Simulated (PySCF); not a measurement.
Input file:

```
{"job": {"kind": "uv", "xc": "PBE0", "basis": "def2-SVPD", "nstates": 8, "ntriplets": 3}, "charge": 0, "multiplicity": 1}
C      1.494690    -0.837061    -1.045277
C      0.812429     0.237247    -0.667683
C     -0.341829     0.259853     0.227040
C     -0.956994     1.414675     0.545273
F     -0.548155     2.583021     0.065531
C     -0.867546    -0.981766     0.806784
O     -0.514090    -2.101812     0.681781
F     -1.947964    -0.734568     1.618873
H      1.248540    -1.829404    -0.712574
H      2.334422    -0.741378    -1.712009
H      1.100824     1.215439    -1.030781
H     -1.813129     1.515068     1.197015
```

Launched as:

```sh
OMP_NUM_THREADS=1 python probes_run.py task.json out
```

Geometry: GFN2-xTB.

The calculation used PySCF 2.14.0, PBE0/def2-SVPD, SCF density, gas phase.

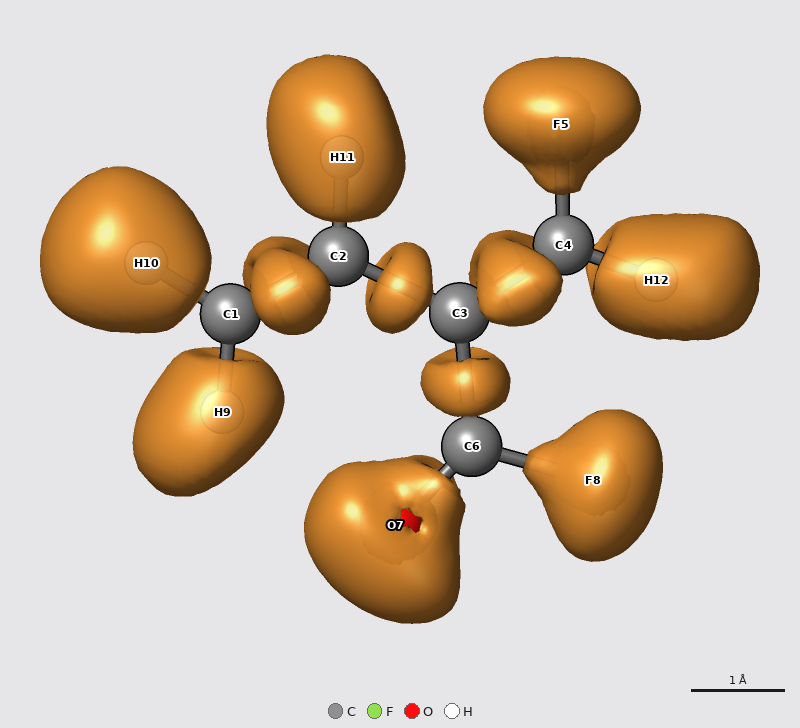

C$_{5}$H$_{4}$F$_{2}$O. Isosurface of the ELF at 0.75 (orange), seen across its widest extent. Only the valence region is drawn (cores and ρ < 0.01 e/Å³ removed).

Question: What do the ELF domains correspond to?

Answer: At this value the surface marks out four regions between bonded C–C atoms (shared pairs), four regions around hydrogen nuclei, two regions on F in which the atom's valence shell and bonds are merged and one region on O in which the atom's valence shell and bonds are merged.

Values along some short contacts:
C–O (1.18 Å): the ELF peaks at about 0.90 between the atoms (a multiple bond). C–C (1.33 Å): the ELF peaks at about 0.90 between the atoms; a multiple bond.

Cost: the TDDFT PBE0/def2-SVPD run behind this (12 atoms in its input) took 36 s of wall time on one thread of Arm Neoverse V1, with a peak memory of 0.8 GiB. The host was shared with other jobs, which can slow a run.
